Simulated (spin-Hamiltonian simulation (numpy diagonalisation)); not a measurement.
# Angular dependence of the EPR lines of an O⁻ hole

Each point is a computed resonance of a hole on one oxygen ion (O⁻) at 9.5 GHz for one direction of the field in the zx plane. Spin S = 1/2; g = 2.0475, 2.0483 and 2.0024 along x, y and z. Nuclei are left out.

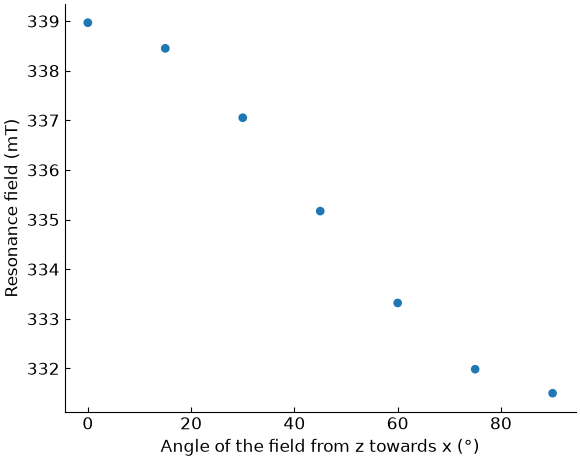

A spin 1/2 has one line at each angle. It sits at 339.0 mT with the field along z and at 331.5 mT along x, which gives g = 2.002 and 2.048 by hν = g μ_B B. In between g follows g² = gz² cos²θ + gx² sin²θ.
